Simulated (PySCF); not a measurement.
## Run report: C3H4AlFO2, excited-state calculation

C3H4AlFO2, computed with TDA PW91/6-31G, vertical, gas phase, core orbitals frozen in the response (PySCF 2.14.0).

Some settings of this run were made unusual or wrong on purpose. The geometry comes from this level: GFN2-xTB.

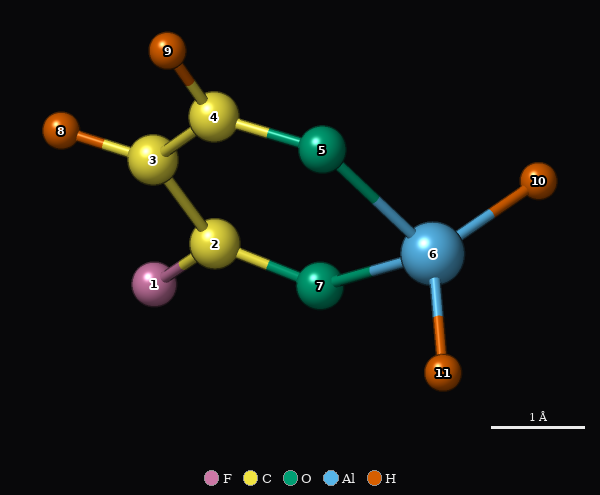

Figure 1. The structure (ball-and-stick view, seen at a tilt; atoms are numbered from 1 in the order of the input). Sticks mark near contacts.

## Input
```
{"job": {"kind": "uv", "xc": "PW91", "basis": "6-31G", "nstates": 25, "ntriplets": 0, "tda": true, "grid": 0, "scf": {"max_cycle": 89}}, "charge": 0, "multiplicity": 1}
F     -1.915555    -1.869618    -0.141196
C     -0.952225    -0.937291    -0.070967
C     -1.363644     0.391160    -0.132486
C     -0.386976     1.366412    -0.062711
O      0.852315     1.117476     0.053285
Al     1.792310    -0.426289     0.167202
O      0.203619    -1.368897     0.040956
H     -2.406581     0.631547    -0.230544
H     -0.682453     2.420449    -0.108882
H      2.556865    -0.686336    -1.140600
H      2.307749    -0.635943     1.599979
```

The first line tells a small driver script what to run in PySCF; the rest is the geometry in Å.

Hardware: 1 CPU thread, shared host.

Run as:
```bash
OMP_NUM_THREADS=1 python <driver script> task.json out
```

## Log
```
final grid: 10624 points
cycle   1  E = -609.0480782045  dE =  1.335e+00  |g| = 1.130e+00  |ddm| = 3.429e+00
cycle   2  E = -607.6152171037  dE =  1.433e+00  |g| = 2.839e+00  |ddm| = 3.665e+00
cycle   3  E = -609.2383380326  dE = -1.623e+00  |g| = 5.401e-01  |ddm| = 3.075e+00
cycle   4  E = -609.3019339440  dE = -6.360e-02  |g| = 1.813e-01  |ddm| = 7.344e-01
cycle   5  E = -609.3067936995  dE = -4.860e-03  |g| = 8.771e-02  |ddm| = 2.315e-01
cycle   6  E = -609.3085555754  dE = -1.762e-03  |g| = 3.794e-02  |ddm| = 1.276e-01
cycle   7  E = -609.3089170870  dE = -3.615e-04  |g| = 1.186e-02  |ddm| = 4.524e-02
cycle   8  E = -609.3089441812  dE = -2.709e-05  |g| = 3.184e-03  |ddm| = 1.212e-02
cycle   9  E = -609.3089464835  dE = -2.302e-06  |g| = 5.396e-04  |ddm| = 4.107e-03
cycle  10  E = -609.3089465607  dE = -7.721e-08  |g| = 2.846e-04  |ddm| = 1.046e-03
cycle  11  E = -609.3089465784  dE = -1.769e-08  |g| = 1.243e-04  |ddm| = 3.609e-04
cycle  12  E = -609.3089465826  dE = -4.170e-09  |g| = 8.917e-06  |ddm| = 1.437e-04
cycle  13  E = -609.3089465826  dE =  1.160e-11  |g| = 1.207e-05  |ddm| = 2.207e-05
converged SCF energy = -609.3089465826

Static polarisability (au): isotropic 54.475, principal 35.915 59.386 68.123

Singlet excitations
state   eV       nm        f      main configurations
  1   3.8056    325.8   0.01154   H->L 0.72, H-2->L 0.27
  2   4.5896    270.1   0.00039   H-1->L 1.00
  3   5.5374    223.9   0.00002   H-3->L 1.00
  4   5.9916    206.9   0.29470   H-2->L 0.66, H->L 0.23
  5   6.1995    200.0   0.00047   H-4->L 0.54, H->L+1 0.46
  6   6.3107    196.5   0.00038   H->L+1 0.54, H-4->L 0.46
  7   6.9385    178.7   0.01622   H->L+3 0.98
  8   7.1263    174.0   0.00029   H-6->L 1.00
  9   7.1744    172.8   0.03779   H->L+2 0.64, H-2->L+2 0.19, H-5->L 0.13
 10   7.4092    167.3   0.02144   H-1->L+1 0.96
 11   7.4118    167.3   0.00047   H-2->L+1 0.99
 12   7.8335    158.3   0.10031   H-5->L 0.67
 13   7.8614    157.7   0.00123   H->L+4 0.73, H-1->L+2 0.26
 14   7.8940    157.1   0.00056   H-1->L+2 0.73, H->L+4 0.26
 15   8.1128    152.8   0.04650   H-1->L+3 0.94
 16   8.1159    152.8   0.01322   H-2->L+3 0.92
 17   8.7397    141.9   0.01826   H->L+5 0.53, H-3->L+2 0.10, H-2->L+2 0.10
 18   8.7432    141.8   0.02105   H-2->L+2 0.31, H-7->L 0.30, H->L+5 0.15
 19   8.8479    140.1   0.17209   H-3->L+1 0.64, H-4->L+1 0.32
 20   8.9479    138.6   0.00590   H-3->L+2 0.82
 21   8.9767    138.1   0.00290   H-8->L 0.62, H-2->L+4 0.24
 22   8.9794    138.1   0.02366   H->L+6 0.63
 23   9.0329    137.3   0.00022   H-2->L+4 0.67, H-8->L 0.29
 24   9.1483    135.5   0.09048   H-1->L+4 0.68, H->L+6 0.09, H-4->L+1 0.08
 25   9.2627    133.9   0.24575   H-4->L+1 0.46, H-3->L+1 0.17, H-3->L+3 0.11
```

## Outcome

```csv
quantity,value
outcome,converged
total energy,−609.308947 hartree
HOMO,−6.40 eV
LUMO,−3.09 eV
dipole moment,3.27 D
mean polarisability,54.47 a.u.
lowest excitation,3.81 eV
wall time,13 s
peak memory,0.75 GiB
```

## Diagnosis

Some settings of this run were drawn to be unusual or wrong; see grid = 0. It converged; results that depend on the unusual settings are not reference values.
